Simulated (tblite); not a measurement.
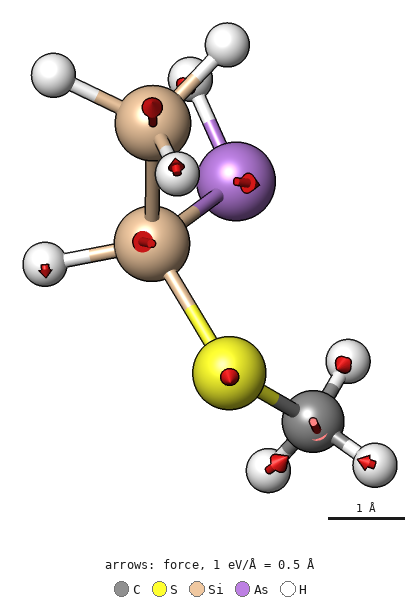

Starting geometry of CH₈AsSSi₂ (multiplicity 2) with the computed forces as red arrows. The picture is a ball-and-stick view, seen from a free direction.

Method: GFN2-xTB geometry optimisation, gas phase in tblite 0.8.0. 

Is this structure relaxed? If not, where do the atoms go?

It isn't relaxed: the largest force vector, on a Si atom, is 1.90 eV/Å. The final displacements have little in common with the starting forces (cosine between the two patterns 0.28). The energy falls by 53.2 kJ/mol in 75 geometry steps. The atom that moves furthest after the best rigid fit is an H atom (0.58 Å). By element the largest moves are H 0.58 Å, As 0.21 Å, S 0.20 Å, Si 0.20 Å, C 0.11 Å. Among the contacts that change: Si–Si 2.223 → 2.337 Å, As–H 1.552 → 1.506 Å, S–Si 2.140 → 2.179 Å, C–H 1.124 → 1.089 Å. Bond angles that change, for instance: Si–As–H 111.3° → 89.7°, S–Si–H 112.9° → 102.0°, C–S–Si 109.2° → 100.8°. Groups turn about C–S by about 30°. Cost: 0.57 s on 1 thread of Arm Neoverse V1 (shared host).
